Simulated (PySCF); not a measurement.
C$_{5}$H$_{6}$Cl$_{2}$O (SMILES ClC(Cl)[C@H]1C=CCO1)

Input file:

```
{"job": {"kind": "nmr", "xc": "PBE0", "basis": "pcSseg-1"}, "charge": 0, "multiplicity": 1}
Cl     1.273275     1.831031     0.764128
C      1.703115     0.503449    -0.329593
Cl     3.105504    -0.367816     0.312558
C      0.518554    -0.463592    -0.512699
C     -0.101371    -0.863900     0.795930
C     -1.323900    -0.369380     0.864824
C     -1.639124     0.376055    -0.392881
O     -0.511900     0.171967    -1.238449
H      1.986211     0.947694    -1.285747
H      0.890335    -1.320916    -1.093146
H      0.438028    -1.434003     1.526487
H     -2.027617    -0.450456     1.670713
H     -2.529678    -0.009196    -0.902353
H     -1.782109     1.448589    -0.201938
```

Launched as:

```sh
OMP_NUM_THREADS=1 python probes_run.py task.json out
```

Geometry: GFN2-xTB.

Method: PBE0/pcSseg-1, SCF density, gas phase, non-relativistic in PySCF.

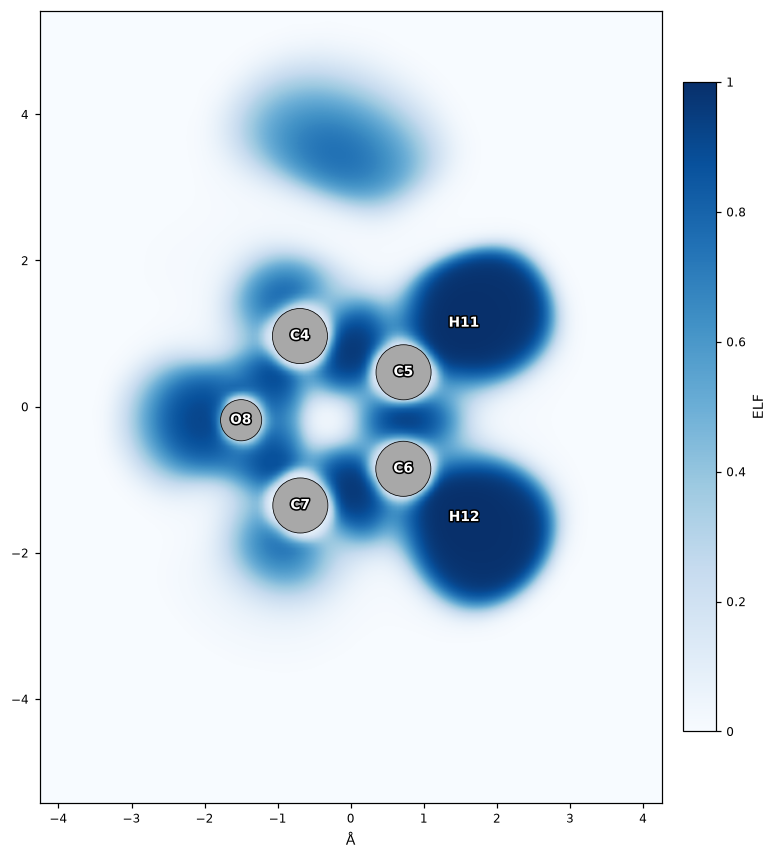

Figure 1. Electron localisation function on the plane of atoms C7, C6 and H12. Grey discs cover the atomic cores.

Q: What do the fields say about this system?

A:
- The plane passes through C, O and H nuclei.
- C–C (1.32 Å): the ELF peaks at about 0.90 between the atoms (a short, multiple covalent bond).
- C–O (1.41 Å): the ELF peaks at about 0.90 between the atoms: a shared but strongly polarised pair.
- C–H (1.07 Å): the ELF climbs to about 1 towards the hydrogen, as it does in any bond to H (an ordinary covalent bond to hydrogen).
- C–C (1.50 Å): the ELF peaks at about 0.95 between the atoms (localised, covalent bonding).
- The ELF also peaks beside O8, away from the bonds: lone-pair regions.

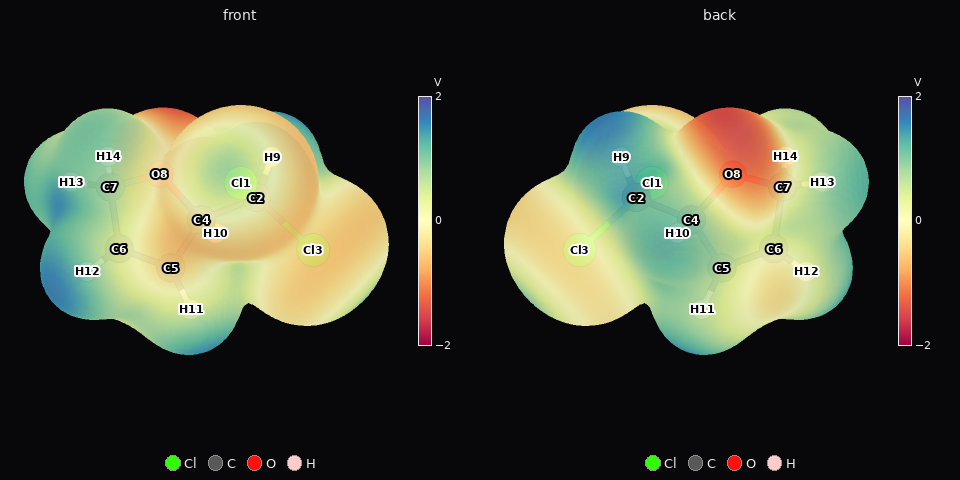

Figure 2. The electrostatic potential painted on the density surface at 0.004 e/bohr³, seen from the front and from behind; the colour scale runs from red (negative) to blue (positive).

Q: Which sites attract a positive test charge, and which a negative one?

A: A positive charge is drawn to the negative regions and a negative charge to the positive ones. The most negative region (about −1.5 V) lies over O8, the most positive (about +1.6 V) over H9 and H12. Cl1 shows a σ-hole: about +0.8 V at the tip opposite its bond, against about −0.3 V on its flanks. Cl3 shows a σ-hole: about +0.9 V at the tip opposite its bond, against about −0.3 V on its flanks. O8 is a likely acceptor of a hydrogen bond.

Timing: a run of the PBE0/pcSseg-1 NMR shielding calculation behind this (14 atoms in its input) took 37 s of wall time on one thread of Intel Xeon Platinum 8488C, with a peak memory of 0.81 GiB. The host was shared with other jobs, which can slow a run.
